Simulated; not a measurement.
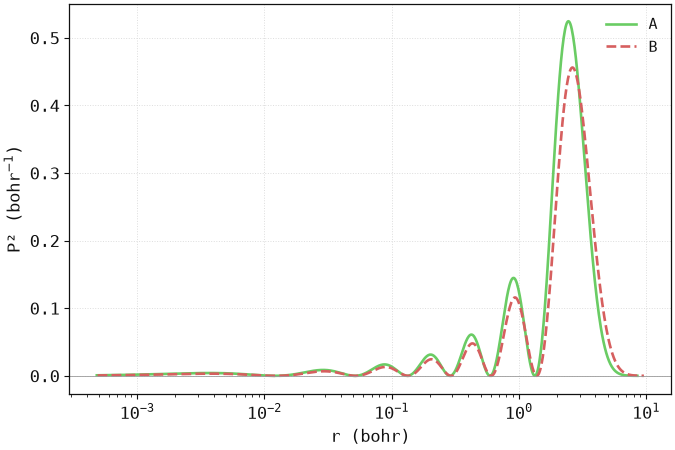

Two nuclei with the same 102 electrons, [Rn] 5f14 7s2, were computed: Lr⁺; Rf²⁺. All numbers are computed, not measured: scalar-relativistic Kohn-Sham, LB94 model potential, spin-polarised, spherical densities, finite nucleus (the in-house radial solver).

The plot shows P² of the 7s up orbital in both runs (large components where relativistic).

Which curve belongs to which run?

Answer. A is Rf²⁺ (⟨r⟩ = 2.72 bohr, eigenvalue −25.7 eV); B is Lr⁺ (⟨r⟩ = 3.01 bohr, eigenvalue −16.1 eV). The larger nuclear charge pulls the orbital in.

Cost: of two timed runs behind this, the shorter needed 11 s of wall time and the longer 18 s, on one thread (processor not recorded).
